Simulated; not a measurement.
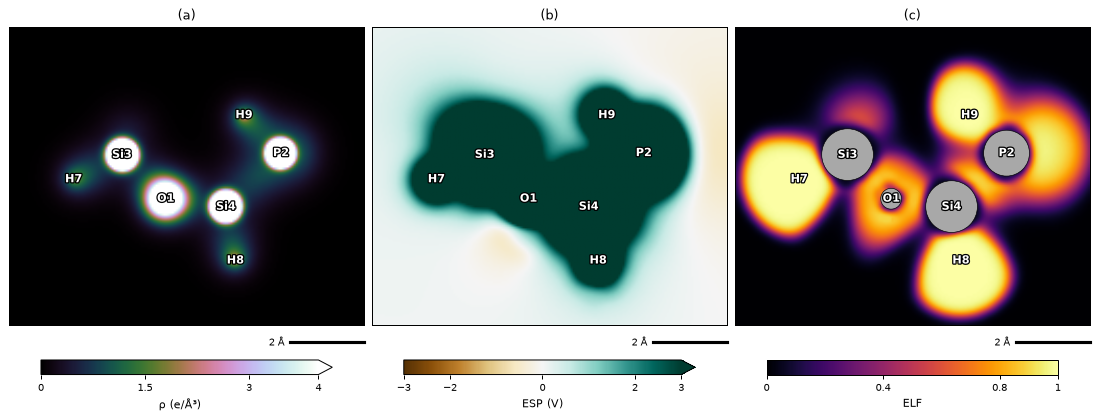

The picture shows: H5OPSi2 (SMILES [SiH3]O[SiH]=P). (a) electron density; (b) molecular electrostatic potential; (c) ELF on the plane of atoms O1, Si4 and H8. Grey discs cover the atomic cores in the ELF map.

Geometry: B3LYP-D3(BJ)/def2-SVP.

All numbers below come from an electronic-structure code, isolated molecule in a Gaussian basis; Kohn-Sham density functional theory, functional PBE0.

Input file:

```
crystal:
  periodic: [false, false, false]
  atoms:
    - symbol: O
      position_ang: [0.135098, 0.948185, -0.562362]
    - symbol: P
      position_ang: [1.941102, 2.593562, -2.864807]
    - symbol: Si
      position_ang: [-0.403773, 1.936821, 0.681472]
    - symbol: Si
      position_ang: [1.014823, 0.975156, -1.956212]
    - symbol: H
      position_ang: [0.756951, 2.381061, 1.501205]
    - symbol: H
      position_ang: [-1.101968, 3.123248, 0.113506]
    - symbol: H
      position_ang: [-1.341563, 1.136973, 1.509879]
    - symbol: H
      position_ang: [1.038275, -0.409340, -2.484817]
    - symbol: H
      position_ang: [1.472261, 3.447697, -1.809843]
basis:
  gaussian: {orbitals: def2-TZVPD}
hamiltonian: {xc: {name: PBE0}}
output: {forces: true, orbitals: {seedname: orbitals}}
```

Launched as:

```sh
dft run input.yaml --threads 2 --pin off --max-ram 4350MiB --events-out events.jsonl --progress --plain --runs-dir runs
```

What does the map show?

- The section cuts through O, P, Si and H sites.
- Si–O (1.65 Å): ρ is about 1.1 e/Å³ halfway; the ELF peaks at about 0.85 between the atoms (a polar covalent bond).
- Si–P (2.07 Å): ρ at the midpoint is about 0.86 e/Å³; the ELF peaks at about 0.90 between the atoms (a covalent bond).
- P–H (1.44 Å): ρ is about 1 e/Å³ halfway; the ELF climbs to about 1 towards the hydrogen, as it does in any bond to H.
- Si–H (1.48 Å): ρ is about 0.84 e/Å³ halfway; the ELF climbs to about 1 towards the hydrogen.
- The ELF also peaks beside O1 and P2, away from the bonds: lone-pair regions.
- Outside the dense part of the molecule the potential is most negative (−0.6 V) near P2.

Cost: the run behind this (9 atoms in its input) took 13 s (wall time) on 2 threads of AMD EPYC (Zen 3). The host was shared, and the program was a development build.
